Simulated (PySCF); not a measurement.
# C₃H₈OSi: core binding energies at several levels of theory

Aim: compute the core binding energies of C₃H₈OSi (`C/C=C/O[SiH3]`) at several levels, and see how far they spread and what each costs.

Computed with PySCF 2.14.0, with density-fitted response routines of our own, on a single molecule in the gas phase. Atoms are numbered from 0 throughout.

## Step 1: Starting geometry

13 atoms, charge 0, multiplicity 1; geometry from: GFN2-xTB. The atoms were then displaced at random by about 0.01 Å, so the start is not that level's minimum.

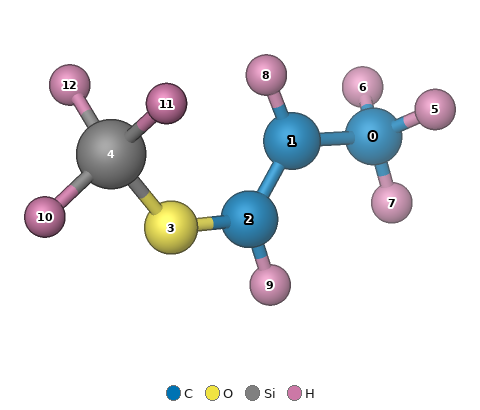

As it starts; carbon blue, oxygen yellow, silicon grey, hydrogen pink, atoms numbered.

## Step 2: Relaxing the molecule at PBE0-D3(BJ)/def2-SVP

Job settings and geometry (Å):

```
{"job": {"xc": "PBE0", "basis": "def2-SVP", "d3": "d3bj", "grid": 1, "shake": 0.01, "kind": "geom"}, "charge": 0, "multiplicity": 1}
C     -2.272940     0.110160     0.192650
C     -0.808370     0.151320     0.128210
C     -0.090500    -0.797160    -0.435370
O      1.306990    -0.814710    -0.515400
Si     2.434880     0.196890    -0.026250
H     -2.708410     0.980690    -0.373590
H     -2.624070     0.226460     1.219490
H     -2.670130    -0.782080    -0.234750
H     -0.312350     1.017050     0.590650
H     -0.521370    -1.674910    -0.870010
H      3.591050    -0.523780    -0.494360
H      2.291530     1.525670    -0.623000
H      2.389510     0.367510     1.431430
```

Started as:

```
> OMP_NUM_THREADS=1 python probes_run.py task.json out
```

This one command runs all jobs of the session in turn.

Standard output:

```text
step   0  E = -483.25904956  max force = 0.077830
step   1  E = -483.27039699  max force = 0.011644
step   2  E = -483.26954933  max force = 0.012795
step   3  E = -483.27102371  max force = 0.003061
step   4  E = -483.27096962  max force = 0.003288
step   5  E = -483.27115811  max force = 0.001203
step   6  E = -483.27117659  max force = 0.000504
step   7  E = -483.27119862  max force = 0.000618
step   8  E = -483.27122291  max force = 0.000972
step   9  E = -483.27122799  max force = 0.000562
step  10  E = -483.27123190  max force = 0.000193
optimisation converged
```

Wall time 44 s (1 thread of Arm Neoverse V2, shared host); peak memory 0.46 GiB.

Step by step: (the energy doesn't fall at every step)

```csv
step,energy from step 0 (eV),largest force component (eV/Å)
0,0.0000,4.0022
1,-0.3088,0.5988
2,-0.2857,0.6579
3,-0.3258,0.1574
4,-0.3244,0.1691
5,-0.3295,0.0619
6,-0.3300,0.0259
7,-0.3306,0.0318
8,-0.3313,0.0500
9,-0.3314,0.0289
10,-0.3315,0.0099
```

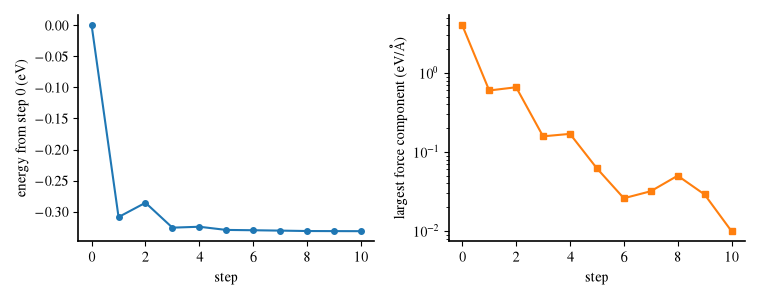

Energy and force, step by step.

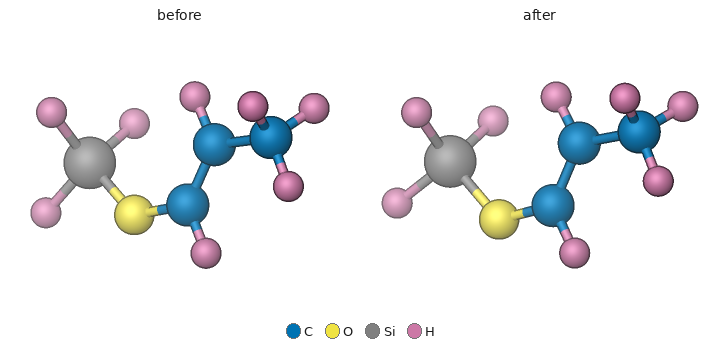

The geometry before (left) and after (right).

Close pairs (by a distance rule), those that changed most:

```csv
bond,before (Å),after (Å),change (Å)
O3–Si4,1.592,1.679,+0.087
C2–O3,1.400,1.351,-0.049
Si4–H10,1.441,1.486,+0.045
C0–H7,1.066,1.101,+0.034
Si4–H11,1.464,1.494,+0.030
C0–C1,1.467,1.493,+0.026
C2–H9,1.070,1.096,+0.026
Si4–H12,1.468,1.494,+0.025
```

The next job starts from the end point, and lists it.

```csv
at the end point,value
"rotational constants (GHz, main isotopes)","12.134, 1.816, 1.626"
dipole moment (D),0.77
```

## Step 3: X-ray photoelectron lines: SCAN, X2C

Job settings and geometry (Å):

```
{"job": {"kind": "xps"}, "charge": 0, "multiplicity": 1}
C     -2.242045     0.112852     0.345289
C     -0.758859     0.116491     0.175251
C     -0.078763    -0.859747    -0.436453
O      1.257745    -0.918048    -0.624718
Si     2.387270     0.243624    -0.184959
H     -2.707286     0.992631    -0.130262
H     -2.528116     0.140806     1.410198
H     -2.695438    -0.786030    -0.099195
H     -0.210328     0.976002     0.582221
H     -0.588017    -1.736118    -0.854177
H      3.694005    -0.284595    -0.654992
H      2.077885     1.548288    -0.843057
H      2.399765     0.431996     1.296668
```

With the program's defaults for keys left out, this is: delta-SCF UKS SCAN, pcX-2 on the ionised atom, pcseg-1 elsewhere, spin-free X2C.

Standard output:

```text
ground state, core basis on atom 0 (C), 145 functions
  cycle   1  E = -484.27775569  |g| = 6.31e-01
  cycle   2  E = -484.12460602  |g| = 1.07e+00
  cycle   3  E = -484.35745531  |g| = 1.70e-01
  cycle   4  E = -484.36234301  |g| = 7.91e-02
  cycle   5  E = -484.36383741  |g| = 2.91e-02
  cycle   6  E = -484.36405897  |g| = 6.64e-03
  cycle   7  E = -484.36406966  |g| = 4.82e-04
  E(ground) = -484.40425800 Eh
hole in C 1s of atom 0
  cycle   1  E = -473.12025667  |g| = 1.50e+00
  cycle   2  E = -472.51256975  |g| = 1.76e+00
  cycle   3  E = -473.57634423  |g| = 4.69e-01
  cycle   4  E = -473.58641184  |g| = 4.40e-01
  cycle   5  E = -473.67543287  |g| = 6.11e-02
  cycle   6  E = -473.67625604  |g| = 3.59e-02
  cycle   7  E = -473.67685079  |g| = 9.05e-03
  cycle   8  E = -473.67689251  |g| = 4.42e-03
  cycle   9  E = -473.67690665  |g| = 1.41e-03
  cycle  10  E = -473.67691059  |g| = 8.65e-04
  cycle  11  E = -473.67691158  |g| = 4.37e-04
  E(ion) = -473.71625255 Eh   <S^2> = 0.7684   hole on atom = 1.000   binding energy = 290.835 eV
ground state, core basis on atom 1 (C), 145 functions
  cycle   1  E = -484.36630281  |g| = 5.91e-02
  cycle   2  E = -484.36611891  |g| = 3.42e-02
  cycle   3  E = -484.36602387  |g| = 3.89e-02
  cycle   4  E = -484.36638501  |g| = 1.06e-02
  cycle   5  E = -484.36641377  |g| = 9.49e-04
  cycle   6  E = -484.36641530  |g| = 2.10e-04
  E(ground) = -484.40717339 Eh
hole in C 1s of atom 1
  cycle   1  E = -473.12648476  |g| = 1.51e+00
  cycle   2  E = -472.11106409  |g| = 2.04e+00
  cycle   3  E = -473.55084097  |g| = 6.14e-01
  cycle   4  E = -473.62420868  |g| = 4.58e-01
  cycle   5  E = -473.70542835  |g| = 7.92e-02
  cycle   6  E = -473.70760782  |g| = 2.16e-02
  cycle   7  E = -473.70780907  |g| = 1.16e-02
  cycle   8  E = -473.70789506  |g| = 3.31e-03
  cycle   9  E = -473.70790833  |g| = 2.04e-03
  cycle  10  E = -473.70791633  |g| = 9.93e-04
  cycle  11  E = -473.70791710  |g| = 3.27e-04
  E(ion) = -473.74784740 Eh   <S^2> = 0.7853   hole on atom = 1.000   binding energy = 290.055 eV
ground state, core basis on atom 2 (C), 145 functions
  cycle   1  E = -484.36784510  |g| = 5.96e-02
  cycle   2  E = -484.36742703  |g| = 4.56e-02
  cycle   3  E = -484.36739547  |g| = 4.72e-02
  cycle   4  E = -484.36796487  |g| = 8.17e-03
  cycle   5  E = -484.36797965  |g| = 1.12e-03
  cycle   6  E = -484.36798018  |g| = 3.46e-04
  E(ground) = -484.40859893 Eh
hole in C 1s of atom 2
  cycle   1  E = -473.06842013  |g| = 1.51e+00
  cycle   2  E = -471.72621883  |g| = 2.21e+00
  cycle   3  E = -473.53982710  |g| = 4.60e-01
  cycle   4  E = -473.55628666  |g| = 4.25e-01
  cycle   5  E = -473.63775431  |g| = 1.20e-01
  cycle   6  E = -473.64374189  |g| = 2.84e-02
  cycle   7  E = -473.64418673  |g| = 1.04e-02
  cycle   8  E = -473.64432068  |g| = 5.49e-03
  cycle   9  E = -473.64439857  |g| = 3.95e-03
  cycle  10  E = -473.64445926  |g| = 3.40e-03
  cycle  11  E = -473.64447745  |g| = 1.34e-03
  cycle  12  E = -473.64448006  |g| = 5.09e-04
  cycle  13  E = -473.64448095  |g| = 1.72e-04
  E(ion) = -473.68416821 Eh   <S^2> = 0.8222   hole on atom = 1.000   binding energy = 291.827 eV
ground state, core basis on atom 3 (O), 145 functions
  cycle   1  E = -484.39733575  |g| = 1.04e-01
  cycle   2  E = -484.39486133  |g| = 1.20e-01
  cycle   3  E = -484.39686148  |g| = 6.80e-02
  cycle   4  E = -484.39785454  |g| = 1.18e-02
  cycle   5  E = -484.39788736  |g| = 2.12e-03
  cycle   6  E = -484.39788747  |g| = 3.79e-04
  E(ground) = -484.43601912 Eh
hole in O 1s of atom 3
  cycle   1  E = -463.77568700  |g| = 2.23e+00
  cycle   2  E = -463.01399900  |g| = 2.35e+00
  cycle   3  E = -464.39089033  |g| = 6.64e-01
  cycle   4  E = -464.44293730  |g| = 5.45e-01
  cycle   5  E = -464.60812463  |g| = 6.66e-02
  cycle   6  E = -464.60964400  |g| = 2.31e-02
  cycle   7  E = -464.60990552  |g| = 6.62e-03
  cycle   8  E = -464.60993385  |g| = 1.85e-03
  cycle   9  E = -464.60994020  |g| = 1.17e-03
  cycle  10  E = -464.60994396  |g| = 9.63e-04
  cycle  11  E = -464.60995279  |g| = 6.64e-04
  cycle  12  E = -464.60995742  |g| = 4.05e-04
  E(ion) = -464.64907115 Eh   <S^2> = 0.7649   hole on atom = 1.000   binding energy = 538.430 eV
ground state, core basis on atom 4 (Si), 156 functions
  cycle   1  E = -484.46238406  |g| = 3.01e-01
  cycle   2  E = -484.45867233  |g| = 1.69e-01
  cycle   3  E = -484.45540378  |g| = 2.03e-01
  cycle   4  E = -484.46350839  |g| = 3.54e-02
  cycle   5  E = -484.46382803  |g| = 9.30e-03
  cycle   6  E = -484.46384835  |g| = 1.05e-03
  cycle   7  E = -484.46384930  |g| = 3.97e-04
  E(ground) = -484.46328693 Eh
hole in Si 1s of atom 4
  cycle   1  E = -415.51272213  |g| = 4.35e+00
  cycle   2  E = -414.53566725  |g| = 2.38e+00
  cycle   3  E = -414.43882859  |g| = 1.83e+00
  cycle   4  E = -416.41458053  |g| = 5.75e-01
  cycle   5  E = -416.45358408  |g| = 5.11e-01
  cycle   6  E = -416.55063361  |g| = 1.40e-01
  cycle   7  E = -416.56054424  |g| = 4.65e-02
  cycle   8  E = -416.56147095  |g| = 2.46e-02
  cycle   9  E = -416.56177134  |g| = 4.08e-03
  cycle  10  E = -416.56177964  |g| = 1.28e-03
  cycle  11  E = -416.56178006  |g| = 3.92e-04
  E(ion) = -416.56867893 Eh   <S^2> = 0.7523   hole on atom = 1.000   binding energy = 1847.506 eV
hole in Si 2p of atom 4
  cycle   1  E = -480.17313249  |g| = 1.23e+00
  cycle   2  E = -478.95803450  |g| = 1.48e+00
  cycle   3  E = -480.17117752  |g| = 7.27e-01
  cycle   4  E = -480.45816665  |g| = 2.28e-01
  cycle   5  E = -480.46390592  |g| = 2.37e-01
  cycle   6  E = -480.48730869  |g| = 5.28e-02
  cycle   7  E = -480.48867489  |g| = 2.07e-02
  cycle   8  E = -480.48886771  |g| = 8.26e-03
  cycle   9  E = -480.48890324  |g| = 1.25e-03
  cycle  10  E = -480.48890376  |g| = 4.98e-04
  E(ion) = -480.49895277 Eh   <S^2> = 0.7516   hole on atom = 1.002   binding energy = 107.875 eV
  2p3/2 = 107.623 eV   2p1/2 = 108.248 eV
```

Wall time 32 s (1 thread of Arm Neoverse V2, shared host); peak memory 0.59 GiB.

The holes in one table. −ε is the ground-state orbital energy:

```csv
hole,stands for,environment,ΔSCF (eV; 2p as the shell's mean),−ε (eV),⟨S²⟩
C1s on C0,C0,allylic methyl carbon,290.84,273.6,0.768
C1s on C1,C1,β carbon of an enol-ether or enamine type C=C,290.06,273.5,0.785
C1s on C2,C2,alkene carbon bearing oxygen,291.83,275.1,0.822
O1s on O3,O3,"oxygen bonded to C, Si",538.43,517.1,0.765
Si1s on Si4,Si4,"silicon bonded to O, 3 H",1847.51,1794.1,0.752
Si2p on Si4,Si4,"silicon bonded to O, 3 H",107.83,96.8,0.752
```

With the spin-orbit splitting: Si4 2p3/2 107.62, 2p1/2 108.25 eV. The table gives each 2p level as the mean over the whole 2p shell (two parts 2p3/2, one part 2p1/2), which differs a little from the single hole in the log.

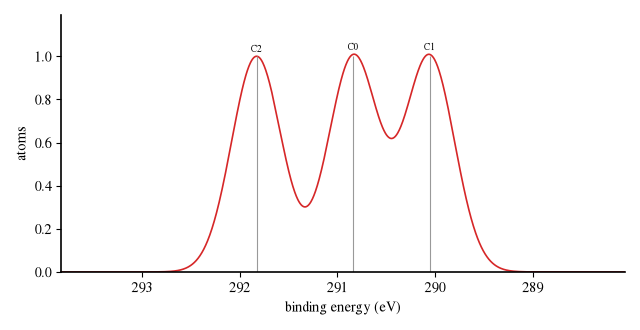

The C1s photoelectron lines, weighted by the number of atoms. Lines are broadened to a width of 0.60 eV (Gaussian).

## Step 4: X-ray photoelectron lines: B3LYP, X2C

Settings changed since step 3:

```diff
@@ -1,2 +1,2 @@
-{"job": {"kind": "xps"}, "charge": 0, "multiplicity": 1}
+{"job": {"kind": "xps", "xc": "B3LYP"}, "charge": 0, "multiplicity": 1}
 C     -2.242045     0.112852     0.345289
```

Level: delta-SCF UKS B3LYP, pcX-2 on the ionised atom, pcseg-1 elsewhere, spin-free X2C.

Standard output:

```text
ground state, core basis on atom 0 (C), 145 functions
  cycle   1  E = -484.41335235  |g| = 6.23e-01
  cycle   2  E = -484.29685417  |g| = 9.99e-01
  cycle   3  E = -484.48907929  |g| = 1.26e-01
  cycle   4  E = -484.49179304  |g| = 6.09e-02
  cycle   5  E = -484.49267994  |g| = 1.69e-02
  cycle   6  E = -484.49274995  |g| = 3.62e-03
  cycle   7  E = -484.49275413  |g| = 2.21e-04
  E(ground) = -484.49249962 Eh
hole in C 1s of atom 0
  cycle   1  E = -473.25195078  |g| = 1.51e+00
  cycle   2  E = -472.80618997  |g| = 1.67e+00
  cycle   3  E = -473.75121786  |g| = 3.38e-01
  cycle   4  E = -473.76439985  |g| = 2.86e-01
  cycle   5  E = -473.80057125  |g| = 3.27e-02
  cycle   6  E = -473.80091333  |g| = 1.54e-02
  cycle   7  E = -473.80102218  |g| = 3.60e-03
  cycle   8  E = -473.80103024  |g| = 1.54e-03
  cycle   9  E = -473.80103275  |g| = 5.13e-04
  cycle  10  E = -473.80103173  |g| = 1.73e-04
  E(ion) = -473.80070162 Eh   <S^2> = 0.7597   hole on atom = 1.000   binding energy = 290.939 eV
ground state, core basis on atom 1 (C), 145 functions
  cycle   1  E = -484.49509635  |g| = 4.28e-02
  cycle   2  E = -484.49503550  |g| = 2.14e-02
  cycle   3  E = -484.49501567  |g| = 2.31e-02
  cycle   4  E = -484.49514139  |g| = 4.67e-03
  cycle   5  E = -484.49514693  |g| = 3.47e-04
  E(ground) = -484.49493732 Eh
hole in C 1s of atom 1
  cycle   1  E = -473.25840193  |g| = 1.52e+00
  cycle   2  E = -472.48349373  |g| = 1.93e+00
  cycle   3  E = -473.73497342  |g| = 4.88e-01
  cycle   4  E = -473.77933684  |g| = 3.68e-01
  cycle   5  E = -473.83023285  |g| = 5.41e-02
  cycle   6  E = -473.83123297  |g| = 1.87e-02
  cycle   7  E = -473.83141807  |g| = 4.21e-03
  cycle   8  E = -473.83143489  |g| = 1.73e-03
  cycle   9  E = -473.83144003  |g| = 9.56e-04
  cycle  10  E = -473.83144168  |g| = 3.94e-04
  E(ion) = -473.83123732 Eh   <S^2> = 0.7677   hole on atom = 1.000   binding energy = 290.174 eV
ground state, core basis on atom 2 (C), 145 functions
  cycle   1  E = -484.49659787  |g| = 4.59e-02
  cycle   2  E = -484.49640052  |g| = 3.60e-02
  cycle   3  E = -484.49657613  |g| = 2.32e-02
  cycle   4  E = -484.49670282  |g| = 6.50e-03
  cycle   5  E = -484.49671198  |g| = 6.60e-04
  cycle   6  E = -484.49671204  |g| = 1.30e-04
  E(ground) = -484.49646621 Eh
hole in C 1s of atom 2
  cycle   1  E = -473.20148123  |g| = 1.52e+00
  cycle   2  E = -472.28894552  |g| = 2.01e+00
  cycle   3  E = -473.70760554  |g| = 3.64e-01
  cycle   4  E = -473.74032952  |g| = 2.39e-01
  cycle   5  E = -473.76596842  |g| = 7.96e-02
  cycle   6  E = -473.76841835  |g| = 2.09e-02
  cycle   7  E = -473.76863086  |g| = 4.24e-03
  cycle   8  E = -473.76867008  |g| = 2.45e-03
  cycle   9  E = -473.76868578  |g| = 1.51e-03
  cycle  10  E = -473.76869440  |g| = 7.34e-04
  cycle  11  E = -473.76869512  |g| = 2.25e-04
  E(ion) = -473.76846349 Eh   <S^2> = 0.7766   hole on atom = 1.000   binding energy = 291.924 eV
ground state, core basis on atom 3 (O), 145 functions
  cycle   1  E = -484.52484487  |g| = 7.02e-02
  cycle   2  E = -484.52444748  |g| = 5.77e-02
  cycle   3  E = -484.52475606  |g| = 3.94e-02
  cycle   4  E = -484.52502940  |g| = 6.70e-03
  cycle   5  E = -484.52503863  |g| = 1.10e-03
  cycle   6  E = -484.52503968  |g| = 8.53e-05
  E(ground) = -484.52481548 Eh
hole in O 1s of atom 3
  cycle   1  E = -463.91853925  |g| = 2.24e+00
  cycle   2  E = -463.37295052  |g| = 2.27e+00
  cycle   3  E = -464.64026530  |g| = 4.91e-01
  cycle   4  E = -464.66382372  |g| = 3.97e-01
  cycle   5  E = -464.74654035  |g| = 4.12e-02
  cycle   6  E = -464.74709773  |g| = 1.20e-02
  cycle   7  E = -464.74717017  |g| = 2.26e-03
  cycle   8  E = -464.74717192  |g| = 3.86e-04
  E(ion) = -464.74706445 Eh   <S^2> = 0.7568   hole on atom = 1.000   binding energy = 538.180 eV
ground state, core basis on atom 4 (Si), 156 functions
  cycle   1  E = -484.56501500  |g| = 1.75e-01
  cycle   2  E = -484.56408057  |g| = 1.01e-01
  cycle   3  E = -484.56422300  |g| = 8.96e-02
  cycle   4  E = -484.56571763  |g| = 1.64e-02
  cycle   5  E = -484.56577389  |g| = 5.03e-03
  cycle   6  E = -484.56577858  |g| = 4.26e-04
  E(ground) = -484.56582635 Eh
hole in Si 1s of atom 4
  cycle   1  E = -415.65165126  |g| = 4.39e+00
  cycle   2  E = -414.79971960  |g| = 2.32e+00
  cycle   3  E = -415.25393421  |g| = 1.60e+00
  cycle   4  E = -416.59287033  |g| = 5.37e-01
  cycle   5  E = -416.64741232  |g| = 4.17e-01
  cycle   6  E = -416.71490638  |g| = 8.74e-02
  cycle   7  E = -416.71868582  |g| = 2.53e-02
  cycle   8  E = -416.71897293  |g| = 1.06e-02
  cycle   9  E = -416.71902493  |g| = 1.58e-03
  cycle  10  E = -416.71902673  |g| = 3.90e-04
  E(ion) = -416.71907341 Eh   <S^2> = 0.7518   hole on atom = 1.000   binding energy = 1846.204 eV
hole in Si 2p of atom 4
  cycle   1  E = -480.28190780  |g| = 1.22e+00
  cycle   2  E = -480.20539849  |g| = 1.04e+00
  cycle   3  E = -480.56390113  |g| = 2.59e-01
  cycle   4  E = -480.59688267  |g| = 1.02e-01
  cycle   5  E = -480.60023262  |g| = 5.11e-02
  cycle   6  E = -480.60123778  |g| = 1.67e-02
  cycle   7  E = -480.60137131  |g| = 4.46e-03
  cycle   8  E = -480.60138275  |g| = 1.46e-03
  cycle   9  E = -480.60138407  |g| = 3.69e-04
  E(ion) = -480.60144801 Eh   <S^2> = 0.7520   hole on atom = 1.002   binding energy = 107.876 eV
  2p3/2 = 107.629 eV   2p1/2 = 108.249 eV
```

It took 36 s on 1 thread of Arm Neoverse V2, shared host; peak memory 0.64 GiB.

Binding energies by hole, beside the orbital energy of the ground state; the difference holds orbital relaxation and, for a density functional, its self-interaction error:

```csv
hole,stands for,environment,ΔSCF (eV; 2p as the shell's mean),−ε (eV),⟨S²⟩
C1s on C0,C0,allylic methyl carbon,290.94,277.0,0.760
C1s on C1,C1,β carbon of an enol-ether or enamine type C=C,290.17,276.9,0.768
C1s on C2,C2,alkene carbon bearing oxygen,291.92,278.4,0.777
O1s on O3,O3,"oxygen bonded to C, Si",538.18,521.3,0.757
Si1s on Si4,Si4,"silicon bonded to O, 3 H",1846.20,1803.6,0.752
Si2p on Si4,Si4,"silicon bonded to O, 3 H",107.84,99.4,0.752
```

With the spin-orbit splitting: Si4 2p3/2 107.63, 2p1/2 108.25 eV. The table gives each 2p level as the mean over the whole 2p shell (two parts 2p3/2, one part 2p1/2), which differs a little from the single hole in the log.

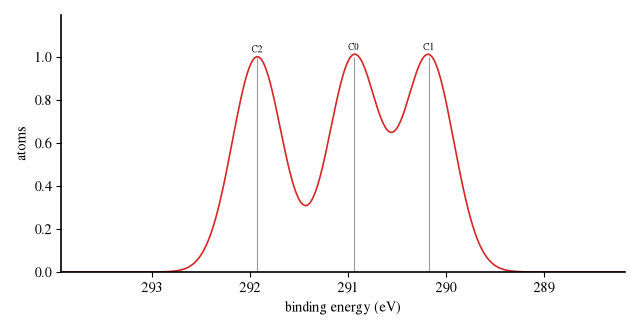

The C1s photoelectron lines, weighted by the number of atoms. Lines are broadened to a width of 0.60 eV (Gaussian).

[end of part 1 of 4]
